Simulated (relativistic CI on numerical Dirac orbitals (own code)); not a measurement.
Relativistic CI calculation, with input and output: Os⁴⁺

- system: Os⁴⁺.
- method: Dirac-Coulomb-Breit CI, KLI orbitals optimised for each configuration, model QED (radiative potential, 1s self-energy scaled to tabulated hydrogen-like ionisation energies), valence Slater integrals scaled by 0.8, one configuration in a parametric crystal field (relativistic CI on numerical Dirac orbitals, in-house)

The input:
```
atom Os  Z=76  charge=4  electrons=72
nucleus A=192  rms_radius_fm=5.4126
hamiltonian dirac-coulomb  breit=on  qed=on  c_scale=1
orbitals kli  potential=per-configuration
slater_scale 0.8
correlation none
mixing on
configurations
  [Xe] 4f14 5d4
end
crystal_field Td 10Dq=-20050
```

The program writes its results to a structured record and prints no log; tables and figures of this report are taken from that record.

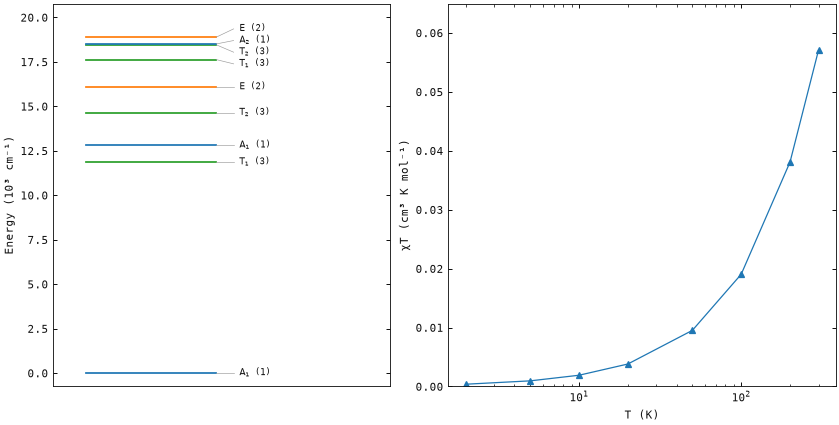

Os⁴⁺ (5d⁴) in a field of Td symmetry with 10Dq = −20,050 cm⁻¹. Labels give the double-group representation and, in brackets, the degeneracy; the lowest 9 of 91 levels are drawn. One open-shell configuration in a parametric field without covalency; powder susceptibility by Van Vleck's formula. The ground level is A₁, a singlet, with total spin S = 0.63 (from expectation values). The next level lies at 11,900 cm⁻¹ (T₁). The field lowers the ground state by 18,000 cm⁻¹ against the free ion. χT is close to 0 cm³ K mol⁻¹ at 2 K, 0.00952 at 50 K and 0.0571 at 300 K, an effective moment of 0.68 μB at room temperature.

Summary:

| quantity | value |
| --- | --- |
| outcome | converged |
| levels computed | 91 |
| hardware | 1 CPU thread, shared host |
